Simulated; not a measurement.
**C3H6OSi (SMILES C=C[SiH2]C=O): density, localisation and related maps**

The calculation's input:

```
crystal:
  periodic: [false, false, false]
  atoms:
    - { symbol: C, position_ang: [-1.6726, -0.1936, 1.3665] }
    - { symbol: C, position_ang: [-0.4082, -0.202, 0.9238] }
    - { symbol: Si, position_ang: [0.1956, 0.4654, -0.6847] }
    - { symbol: C, position_ang: [1.8338, -0.2544, -1.2408] }
    - { symbol: O, position_ang: [2.6727, -0.5658, -0.4062] }
    - { symbol: H, position_ang: [-2.4932, 0.226, 0.7906] }
    - { symbol: H, position_ang: [-1.9181, -0.6152, 2.3378] }
    - { symbol: H, position_ang: [0.3794, -0.6314, 1.5362] }
    - { symbol: H, position_ang: [0.2754, 1.9477, -0.5823] }
    - { symbol: H, position_ang: [-0.844, 0.1947, -1.7158] }
    - { symbol: H, position_ang: [1.9791, -0.3713, -2.3252] }
basis:
  gaussian:
    orbitals: def2-SVP
hamiltonian:
  xc: revpbe
output:
  orbitals: {}
  forces: true
```

Launched as:

```sh
python c3h6osi_methods.py
```

Not at a stationary point (largest force 1.6 eV/Å).

These are results of an electronic-structure code, SCF revpbe, Gaussian basis, not measurements.

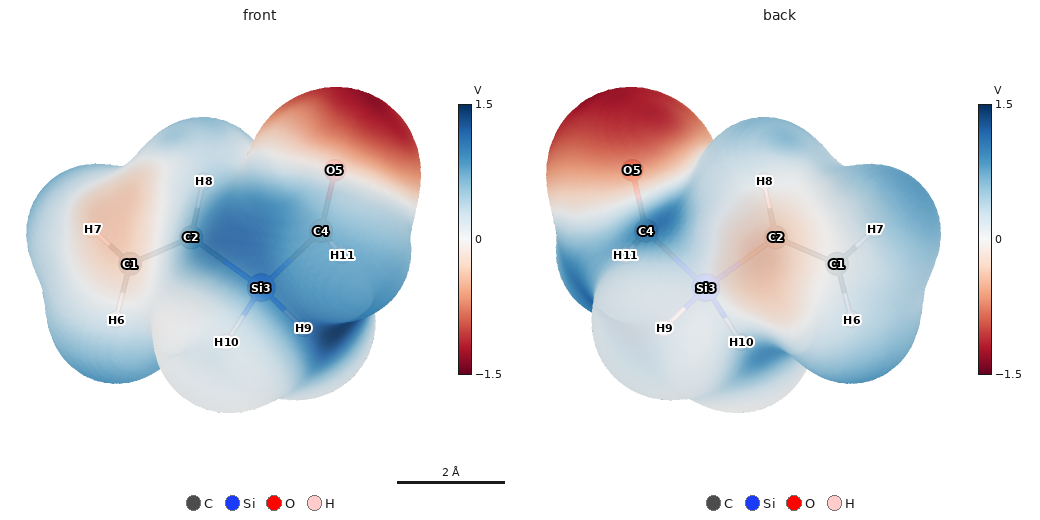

Figure 1. The molecular electrostatic potential painted on the density surface at 0.002 e/bohr³, seen from the front and from behind; red is negative and blue positive.

### Describe the electrostatic potential map.

The most negative region (about −1.3 V) lies over O5, the most positive (about +1.4 V) over Si3. O5 is a likely acceptor of a hydrogen bond.

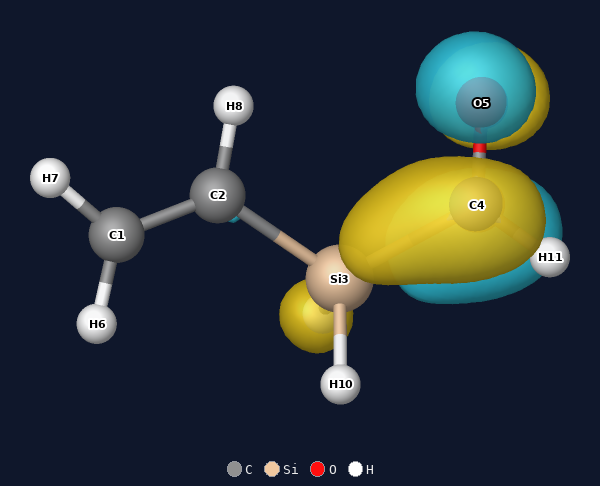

Figure 2. The LUMO at ±0.15 Å⁻³ᐟ² (yellow and cyan are the two phases), seen at a tilt.

### Describe this orbital and give its energy.

By Hirshfeld shares it lies mainly on C4 (about 40 %) and O5 (about 35 %); π-antibonding (π*) across C4–O5. Its energy is −2.81 eV.

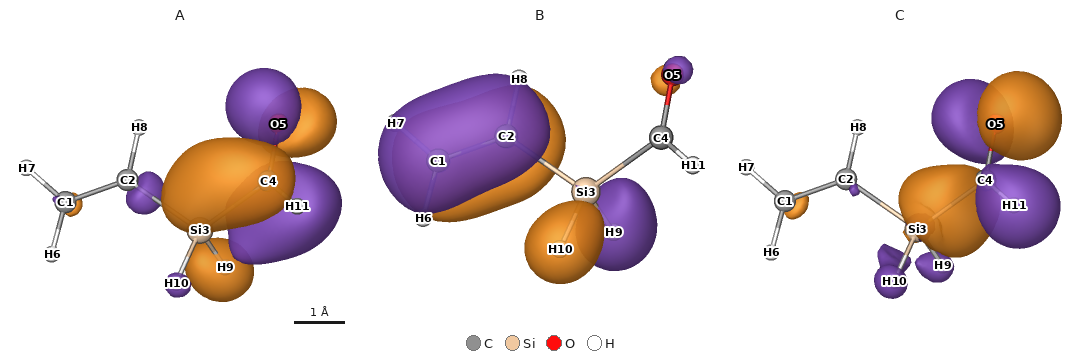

Figure 3. Three frontier orbitals at ±0.1 Å⁻³ᐟ² (orange and purple are the two phases), in no order.

### Order the three orbitals by energy and name them.

B is the HOMO−1 (−6.79 eV). By Hirshfeld shares it lies mainly on C1 (about 40 %) and C2 (about 35 %); π-bonding across C1–C2. C is the HOMO (−5.52 eV). Its weight (Hirshfeld) is mainly on O5 (about 55 %), C4 (about 15 %), Si3 (about 10 %) and H11 (about 10 %). A is the LUMO (−2.81 eV). By Hirshfeld shares it lies mainly on C4 (about 40 %) and O5 (about 35 %); π-antibonding (π*) across C4–O5.

### What is the HOMO–LUMO gap?

2.71 eV between the orbital energies.

The run behind this (11 atoms in its input) took 2.8 s of wall time on one thread of Arm Neoverse V2. The host was shared, so the time is rough. The program was a development build.
